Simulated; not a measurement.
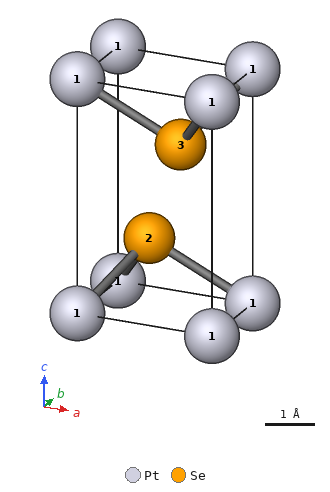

The input geometry (ball-and-stick view of the cell of the calculation, seen slightly off an axis; atoms are numbered from 1 in the order of the input).

# Run report: PtSe2, geometry relaxation (part 1 of 2)

- system: PtSe2 (3 atoms in the cell)
- method: DFT, r2SCAN+rVV10, plane waves, PAW, no spin polarisation

The structure was built on a prototype by a generator. The geometry comes from this level: PBEsol. Figures and captions count atoms from 1; the log counts them from 0 in places.

Input file
```yaml
crystal:
  lattice:
    - [3.7559050108, 0.0, 0.0]
    - [-1.8779525054, 3.2527091535, 0.0]
    - [0.0, 0.0, 4.8765081991]
  atoms:
    - { symbol: Pt, position: [0.0, 0.0, 0.0] }
    - { symbol: Se, position: [0.3333333333, 0.6666666667, 0.2610574526] }
    - { symbol: Se, position: [0.6666666667, 0.3333333333, 0.7389425474] }
kpoints:
  mp_grid: { grid: [12, 12, 6] }
hamiltonian:
  xc: r2scan
  dispersion: rvv10
scf:
  occupations: { method: fermi_dirac, width: 0.03 }
relax:
  f_tol: 0.01
  cell: {}
  max_steps: 120
```

Hardware: 2 threads of AMD EPYC (Zen 5), 32 GiB of memory available, shared host.

Run as:
```bash
dft run input.yaml --threads 2 --pin off --max-ram 2211MiB --backend cpu --events-out ev --progress --plain --runs-dir out
```

Output
```
Engine: dft, x86_64-unknown-linux-gnu
Pseudopotentials: kind: paw
Pseudopotential: Pt, paw, valence charge 18, recommended cutoff 500 eV (meta_gga), Pt.paw
Pseudopotential: Se, paw, valence charge 16, recommended cutoff 500 eV (meta_gga), Se.paw
Functional definition: r2SCAN+rVV10
  parameter k0 = 0.174
  parameter k1 = 0.065
  parameter a1 = 4.9479
  exchange = r2scan_x(k0 = k0, k1 = k1, a1 = a1)
  correlation = r2scan_c + rvv10(11.95, 0.0093)
Crystal: 3 atoms, lattice volume = 59.576 Å³
Basis set: ecut = 500 eV, 1529 PW (Γ), exchange–correlation on 128×128×160 points (64 copies of the dense FFT grid, shifted against one another)
Bands: 30, of which v1, the nominal top of the filled ones, is band 25 counted from 1 (24 counted from 0)
Symmetry: 12 space group operations
Space group: P-3m1 (ITA 164), of the structure as read, at distance tolerance 3.9e-5 Å
k-points: 100 of 864
Non-local potential: Pt, projectors of the file, l = 0: 3, l = 1: 2, l = 2: 2, l = 3: 1
Non-local potential: Se, projectors of the file, l = 0: 2, l = 1: 2, l = 2: 3, l = 3: 1
PAW form: soft (Blöchl's): semilocal exchange-correlation on the pseudo side does not see the compensation charge
rVV10 density: all electrons in the spheres
PAW frozen core: Pt, regenerated for the run's functional (the file was generated under x = pbe(κ = 0.804, μ = 0.2195149727645171), c = pbe(β = 0.06672455060314922))
PAW frozen core: Se, regenerated for the run's functional (the file was generated under x = pbe(κ = 0.804, μ = 0.2195149727645171), c = pbe(β = 0.06672455060314922))
PAW one-centre angular grid: Pt, 590 points (default); XC on 160 Gauss nodes
PAW one-centre angular grid: Se, 590 points (default); XC on 160 Gauss nodes
Initial density: superposition of atomic densities (neutral atoms: chi_scale 0, normalization atom), corrected by the library's trained network
Initial wavefunctions: pseudopotential atomic-orbital guess
Functional: x = r2scan, c = r2scan + rvv10(b = 11.95, C = 0.0093); τ floored in thin density (d = 2e-4 eV/Å³)
SCF iter   1: F=—  HF=-23488.751382 eV  |F-HF|=—  |Δ(HF+E_count)|=         —  Δρ=5.90e-3  dr2=6.35e-3  dr2_τ=5.14e-2  ethr=1.77e-3  ⟨swp⟩=6.0  Hψ=11728  notcnv=0
preconditioner: auto → LDOS  [metal: Δε(μ)=0.062 eV  Ē_g=10.677 eV  σ=0.030 eV  W_gap=0.44  n_scr=22 (ndim 8)  ℏωp=22.6 eV  f_vac=0.025  D(μ)=0.93/eV (n_scr^D=2)  β→1.0]
SCF iter   2: F=—  HF=-23488.789643 eV  |F-HF|=—  |Δ(HF+E_count)|=   3.83e-2  Δρ=2.09e-3  dr2=2.41e-3  dr2_τ=2.80e-4  ethr=1.27e-5  ⟨swp⟩=2.0  Hψ=6753  notcnv=0  defer=46
SCF iter   3: F=—  HF=-23488.788249 eV  |F-HF|=—  |Δ(HF+E_count)|=   1.39e-3  Δρ=8.54e-4  dr2=4.78e-4  dr2_τ=1.84e-5  ethr=4.81e-6  ⟨swp⟩=2.0  Hψ=5808  notcnv=0  defer=46
SCF iter   4: F=—  HF=-23488.788150 eV  |F-HF|=—  |Δ(HF+E_count)|=   9.87e-5  Δρ=2.09e-4  dr2=3.82e-5  dr2_τ=2.33e-5  ethr=9.56e-7  ⟨swp⟩=2.0  Hψ=5098  notcnv=0  defer=46
SCF iter   5: F=—  HF=-23488.788149 eV  |F-HF|=—  |Δ(HF+E_count)|=   1.64e-6  Δρ=3.17e-5  dr2=7.21e-7  dr2_τ=9.91e-8  ethr=7.63e-8  ⟨swp⟩=2.0  Hψ=3829  notcnv=0  defer=46
SCF iter   6: F=-23488.788149 eV  HF=-23488.788149 eV  |F-HF|=1.98e-8  |Δ(HF+E_count)|=   1.21e-7  Δρ=9.68e-6  dr2=4.08e-8  dr2_τ=8.16e-9  ethr=2.00e-10  ⟨swp⟩=4.8  Hψ=11325  notcnv=0
SCF 1 converged in 6 iterations: F = -23488.788149 eV  dr2 = 4.08e-8
  greatest PAW one-centre occupation: 1.000 electrons in one spin orbital (limit 2), on the Pt atom at site 0 (counted from 0), in its partial waves of l = 0
relax step   1: F+E_penalty+E_count = -23488.78814869 eV  Δ(F+E_penalty+E_count) = +0.000e0 eV  max|allowed force component| = 3.737e-3 eV/Å  Δτ_max = 0.0000 Å  P = +1.460 GPa  Ω = 59.576 Å³  (6 SCF iters, dr2 threshold 1.00e-7 eV, accepted)
Crystal: 3 atoms, lattice volume = 62.798 Å³
Basis set: ecut = 500 eV, 1579 PW (Γ), exchange–correlation on 128×128×160 points (64 copies of the dense FFT grid, shifted against one another)
rVV10 density: all electrons in the spheres
Initial density: handed on by an earlier stage of this run
Initial wavefunctions: those handed on with the density
iter 1 solved again at ethr=2.96e-5 eV; its pass at ethr=3.10e-3 eV (dr2=1.48e-2 eV) is discarded
SCF iter   1: F=—  HF=-23488.624371 eV  |F-HF|=—  |Δ(HF+E_count)|=         —  Δρ=5.46e-3  dr2=1.40e-2  dr2_τ=1.54e-1  ethr=2.96e-5  ⟨swp⟩=2.0  Hψ=16059  notcnv=0
preconditioner: auto → Resta (q_TF=auto, 2.627 Å⁻¹)  ε∞=5.4  [insulator: Δε(μ)=0.104 eV  Ē_g=10.473 eV  σ=0.030 eV  W_gap=0.64  n_scr=22 (ndim 8)  ℏωp=22.0 eV  f_vac=0.048  D(μ)=0.48/eV (n_scr^D=0)  ε∞_Penn≈5.4]
SCF iter   2: F=—  HF=-23488.798839 eV  |F-HF|=—  |Δ(HF+E_count)|=   1.74e-1  Δρ=2.97e-3  dr2=2.97e-3  dr2_τ=4.01e-4  ethr=2.81e-5  ⟨swp⟩=3.0  Hψ=6152  notcnv=0
preconditioner: auto → LDOS  [metal: Δε(μ)=0.050 eV  Ē_g=10.516 eV  σ=0.030 eV  W_gap=0.38  n_scr=22 (ndim 8)  ℏωp=22.0 eV  f_vac=0.046  D(μ)=0.57/eV (n_scr^D=2)  β→1.0]
SCF iter   3: F=—  HF=-23488.799739 eV  |F-HF|=—  |Δ(HF+E_count)|=   9.00e-4  Δρ=7.80e-4  dr2=4.40e-4  dr2_τ=3.79e-5  ethr=5.94e-6  ⟨swp⟩=2.0  Hψ=5201  notcnv=0
SCF iter   4: F=—  HF=-23488.799725 eV  |F-HF|=—  |Δ(HF+E_count)|=   1.46e-5  Δρ=3.03e-4  dr2=8.19e-5  dr2_τ=3.48e-6  ethr=8.81e-7  ⟨swp⟩=2.0  Hψ=5017  notcnv=0
SCF iter   5: F=—  HF=-23488.799718 eV  |F-HF|=—  |Δ(HF+E_count)|=   7.01e-6  Δρ=1.26e-4  dr2=1.14e-5  dr2_τ=2.77e-7  ethr=1.64e-7  ⟨swp⟩=2.0  Hψ=3893  notcnv=0
SCF iter   6: F=—  HF=-23488.799716 eV  |F-HF|=—  |Δ(HF+E_count)|=   1.57e-6  Δρ=3.71e-5  dr2=8.82e-7  dr2_τ=3.62e-8  ethr=2.28e-8  ⟨swp⟩=3.0  Hψ=5420  notcnv=0
SCF iter   7: F=-23488.799716 eV  HF=-23488.799716 eV  |F-HF|=2.70e-8  |Δ(HF+E_count)|=   1.10e-7  Δρ=1.27e-5  dr2=9.37e-8  dr2_τ=3.75e-9  ethr=6.00e-10  ⟨swp⟩=4.3  Hψ=10968  notcnv=0
SCF 2 converged in 7 iterations: F = -23488.799716 eV  dr2 = 9.37e-8
relax step   2: F+E_penalty+E_count = -23488.79971600 eV  Δ(F+E_penalty+E_count) = -1.157e-2 eV  max|allowed force component| = 1.136e-1 eV/Å  Δτ_max = 0.0603 Å  P = -0.827 GPa  Ω = 62.798 Å³  energy of the carried Pulay correction = -4.568e-4 eV  (7 SCF iters, dr2 threshold 3.00e-7 eV, accepted)
Crystal: 3 atoms, lattice volume = 62.518 Å³
Basis set: ecut = 500 eV, 1591 PW (Γ), exchange–correlation on 128×128×160 points (64 copies of the dense FFT grid, shifted against one another)
rVV10 density: all electrons in the spheres
iter 1 solved again at ethr=1.99e-6 eV; its pass at ethr=3.10e-3 eV (dr2=9.96e-4 eV) is discarded
SCF iter   1: F=—  HF=-23488.802899 eV  |F-HF|=—  |Δ(HF+E_count)|=         —  Δρ=1.53e-3  dr2=9.40e-4  dr2_τ=9.55e-3  ethr=1.99e-6  ⟨swp⟩=2.0  Hψ=16912  notcnv=0
preconditioner: auto → Kerker (q_TF=auto, 2.629 Å⁻¹)  [metal: Δε(μ)=0.071 eV  Ē_g=10.546 eV  σ=0.030 eV  W_gap=0.44  n_scr=22 (ndim 8)  ℏωp=22.0 eV  f_vac=0.043  D(μ)=0.51/eV (n_scr^D=0)]
SCF iter   2: F=—  HF=-23488.809346 eV  |F-HF|=—  |Δ(HF+E_count)|=   6.45e-3  Δρ=8.58e-4  dr2=3.53e-4  dr2_τ=1.64e-5  ethr=1.88e-6  ⟨swp⟩=2.0  Hψ=5901  notcnv=0
SCF iter   3: F=—  HF=-23488.809368 eV  |F-HF|=—  |Δ(HF+E_count)|=   2.26e-5  Δρ=2.03e-4  dr2=8.01e-5  dr2_τ=2.23e-6  ethr=7.06e-7  ⟨swp⟩=2.1  Hψ=3812  notcnv=0
SCF iter   4: F=—  HF=-23488.809364 eV  |F-HF|=—  |Δ(HF+E_count)|=   4.39e-6  Δρ=1.08e-4  dr2=1.63e-5  dr2_τ=6.59e-7  ethr=1.60e-7  ⟨swp⟩=2.0  Hψ=3770  notcnv=0
SCF iter   5: F=—  HF=-23488.809362 eV  |F-HF|=—  |Δ(HF+E_count)|=   1.88e-6  Δρ=5.23e-5  dr2=3.43e-6  dr2_τ=4.03e-7  ethr=3.26e-8  ⟨swp⟩=2.0  Hψ=3886  notcnv=0
SCF iter   6: F=-23488.809362 eV  HF=-23488.809362 eV  |F-HF|=1.25e-8  |Δ(HF+E_count)|=   2.96e-7  Δρ=1.63e-5  dr2=1.83e-7  dr2_τ=6.25e-9  ethr=6.00e-10  ⟨swp⟩=3.0  Hψ=11903  notcnv=0
SCF 3 converged in 6 iterations: F = -23488.809362 eV  dr2 = 1.83e-7
relax step   3: F+E_penalty+E_count = -23488.80936166 eV  Δ(F+E_penalty+E_count) = -9.646e-3 eV  max|allowed force component| = 2.233e-2 eV/Å  Δτ_max = 0.0077 Å  P = -0.234 GPa  Ω = 62.518 Å³  energy of the carried Pulay correction = -4.113e-4 eV  (6 SCF iters, dr2 threshold 3.00e-7 eV, accepted)
Crystal: 3 atoms, lattice volume = 62.840 Å³
Basis set: ecut = 500 eV, 1603 PW (Γ), exchange–correlation on 128×128×160 points (64 copies of the dense FFT grid, shifted against one another)
rVV10 density: all electrons in the spheres
iter 1 solved again at ethr=1.97e-6 eV; its pass at ethr=3.10e-3 eV (dr2=9.85e-4 eV) is discarded
SCF iter   1: F=—  HF=-23488.801044 eV  |F-HF|=—  |Δ(HF+E_count)|=         —  Δρ=1.64e-3  dr2=1.00e-3  dr2_τ=1.41e-2  ethr=1.97e-6  ⟨swp⟩=2.0  Hψ=17213  notcnv=0
preconditioner: auto → Kerker (q_TF=auto, 2.626 Å⁻¹)  [metal: Δε(μ)=0.050 eV  Ē_g=10.547 eV  σ=0.030 eV  W_gap=0.38  n_scr=22 (ndim 8)  ℏωp=22.0 eV  f_vac=0.047  D(μ)=0.34/eV (n_scr^D=0)]
SCF iter   2: F=—  HF=-23488.811967 eV  |F-HF|=—  |Δ(HF+E_count)|=   1.09e-2  Δρ=8.22e-4  dr2=2.05e-4  dr2_τ=3.08e-5  ethr=1.97e-6  ⟨swp⟩=2.0  Hψ=6002  notcnv=0
SCF iter   3: F=—  HF=-23488.812059 eV  |F-HF|=—  |Δ(HF+E_count)|=   9.18e-5  Δρ=3.49e-4  dr2=7.59e-5  dr2_τ=3.79e-6  ethr=4.10e-7  ⟨swp⟩=2.2  Hψ=4050  notcnv=0
SCF iter   4: F=—  HF=-23488.812067 eV  |F-HF|=—  |Δ(HF+E_count)|=   7.50e-6  Δρ=8.23e-5  dr2=1.26e-5  dr2_τ=1.55e-7  ethr=1.52e-7  ⟨swp⟩=2.3  Hψ=4453  notcnv=0
SCF iter   5: F=—  HF=-23488.812065 eV  |F-HF|=—  |Δ(HF+E_count)|=   1.68e-6  Δρ=5.00e-5  dr2=3.47e-6  dr2_τ=6.57e-8  ethr=2.53e-8  ⟨swp⟩=2.0  Hψ=5071  notcnv=0
SCF iter   6: F=-23488.812064 eV  HF=-23488.812065 eV  |F-HF|=4.52e-8  |Δ(HF+E_count)|=   4.28e-7  Δρ=1.71e-5  dr2=2.63e-7  dr2_τ=5.89e-9  ethr=6.00e-10  ⟨swp⟩=3.5  Hψ=13387  notcnv=0
SCF 4 converged in 6 iterations: F = -23488.812064 eV  dr2 = 2.63e-7
relax step   4: F+E_penalty+E_count = -23488.81206446 eV  Δ(F+E_penalty+E_count) = -2.703e-3 eV  max|allowed force component| = 8.791e-3 eV/Å  Δτ_max = 0.0064 Å  P = +0.131 GPa  Ω = 62.840 Å³  energy of the carried Pulay correction = -4.496e-4 eV  (6 SCF iters, dr2 threshold 3.00e-7 eV, accepted)
Crystal: 3 atoms, lattice volume = 63.197 Å³
Basis set: ecut = 500 eV, 1639 PW (Γ), exchange–correlation on 128×128×160 points (64 copies of the dense FFT grid, shifted against one another)
rVV10 density: all electrons in the spheres
iter 1 solved again at ethr=6.07e-7 eV; its pass at ethr=3.10e-3 eV (dr2=3.03e-4 eV) is discarded
SCF iter   1: F=—  HF=-23488.809286 eV  |F-HF|=—  |Δ(HF+E_count)|=         —  Δρ=7.90e-4  dr2=2.44e-4  dr2_τ=3.40e-3  ethr=6.07e-7  ⟨swp⟩=3.0  Hψ=16093  notcnv=0
preconditioner: auto → Resta (q_TF=auto, 2.624 Å⁻¹)  ε∞=5.3  [insulator: Δε(μ)=0.075 eV  Ē_g=10.537 eV  σ=0.030 eV  W_gap=0.55  n_scr=22 (ndim 8)  ℏωp=21.9 eV  f_vac=0.050  D(μ)=0.27/eV (n_scr^D=0)  ε∞_Penn≈5.3]
SCF iter   2: F=—  HF=-23488.812385 eV  |F-HF|=—  |Δ(HF+E_count)|=   3.10e-3  Δρ=4.20e-4  dr2=5.31e-5  dr2_τ=9.37e-6  ethr=4.88e-7  ⟨swp⟩=2.0  Hψ=6002  notcnv=0
SCF iter   3: F=—  HF=-23488.812402 eV  |F-HF|=—  |Δ(HF+E_count)|=   1.73e-5  Δρ=2.24e-4  dr2=1.27e-5  dr2_τ=1.77e-6  ethr=1.06e-7  ⟨swp⟩=2.6  Hψ=3937  notcnv=0
SCF iter   4: F=—  HF=-23488.812411 eV  |F-HF|=—  |Δ(HF+E_count)|=   9.00e-6  Δρ=3.44e-5  dr2=1.00e-6  dr2_τ=1.80e-7  ethr=2.53e-8  ⟨swp⟩=2.0  Hψ=5200  notcnv=0
SCF iter   5: F=—  HF=-23488.812411 eV  |F-HF|=—  |Δ(HF+E_count)|=   7.04e-8  Δρ=1.27e-5  dr2=1.02e-7  dr2_τ=3.30e-9  ethr=2.00e-9  ⟨swp⟩=3.0  Hψ=5511  notcnv=0
SCF iter   6: F=-23488.812411 eV  HF=-23488.812411 eV  |F-HF|=6.18e-10  |Δ(HF+E_count)|=   2.96e-8  Δρ=2.83e-6  dr2=5.38e-9  dr2_τ=1.30e-10  ethr=1.58e-10  ⟨swp⟩=4.1  Hψ=10882  notcnv=0
SCF 5 converged in 6 iterations: F = -23488.812411 eV  dr2 = 5.38e-9
relax step   5: F+E_penalty+E_count = -23488.81241129 eV  Δ(F+E_penalty+E_count) = -3.468e-4 eV  max|allowed force component| = 4.599e-3 eV/Å  Δτ_max = 0.0070 Å  P = +0.100 GPa  Ω = 63.197 Å³  energy of the carried Pulay correction = -4.969e-4 eV  (6 SCF iters, dr2 threshold 7.89e-8 eV, accepted)
Crystal: 3 atoms, lattice volume = 63.436 Å³
Basis set: ecut = 500 eV, 1651 PW (Γ), exchange–correlation on 128×128×160 points (64 copies of the dense FFT grid, shifted against one another)
rVV10 density: all electrons in the spheres
iter 1 solved again at ethr=1.74e-7 eV; its pass at ethr=3.10e-3 eV (dr2=8.70e-5 eV) is discarded
```

The r2SCAN+rVV10 relaxation behind this (3 atoms in its input) took 31 s of wall time on 2 threads of AMD EPYC 9R45 (Zen 5). The machine was shared, so the time is rough. The program was a development build.
